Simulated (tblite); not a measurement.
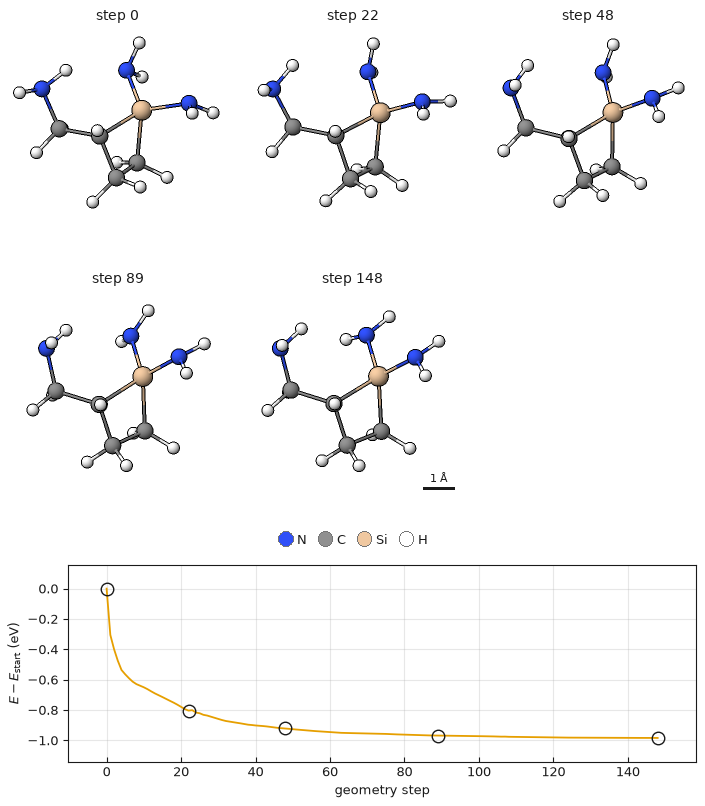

Frames of a relaxation of C4H13N3Si, marked on the history of the run. Style: ball-and-stick. Shown at a tilt.

Level of theory: GFN2-xTB geometry optimisation, gas phase (tblite 0.8.0). 

### Describe the path.

The largest move after the best rigid fit is that of an H atom, 1.26 Å. By element the largest moves are H 1.26 Å, N 0.48 Å, C 0.36 Å, Si 0.12 Å. Some distances before and after: C–Si 1.864 → 1.923 Å, N–Si 1.784 → 1.726 Å, H–N 1.058 → 1.006 Å, C–C 1.500 → 1.544 Å. Among the angles between lasting bonds that change: Si–N–H 104.6° → 118.4°, Si–N–H 106.7° → 118.4°, N–Si–N 115.8° → 104.1°. Among other motions, torsion angles change about N–Si by about 40°, C–N by about 40°, C–C by about 25°. Over 148 geometry steps the energy falls by 0.983 eV. From step 0 to 22: H atoms move most (0.48 Å), energy −0.803 eV. From step 22 to 48: an H atom moves most (0.57 Å), energy −0.118 eV. From step 48 to 89: an H atom moves most (0.50 Å), energy −0.047 eV. From step 89 to 148: H atoms move most (0.43 Å), energy −0.015 eV.

```
step  E − E(0), eV
   0        0.0000
   1       -0.3048
   2       -0.3987
   3       -0.4743
   4       -0.5358
   5       -0.5644
   6       -0.5899
   7       -0.6127
   8       -0.6288
   9       -0.6396
  10       -0.6499
  17       -0.7389
  25       -0.8208
  32       -0.8717
  39       -0.8982
  46       -0.9171
  54       -0.9341
  61       -0.9470
  68       -0.9527
  75       -0.9569
  83       -0.9639
  90       -0.9683
  97       -0.9706
 104       -0.9734
 112       -0.9778
 119       -0.9799
 126       -0.9815
 133       -0.9821
 141       -0.9831
 148       -0.9834
```

Timing: the GFN2-xTB geometry optimisation behind this (21 atoms in its input) needed 2 s of wall time on one thread of Arm Neoverse N1, with a peak memory of 0.18 GiB. The host was shared with other jobs.
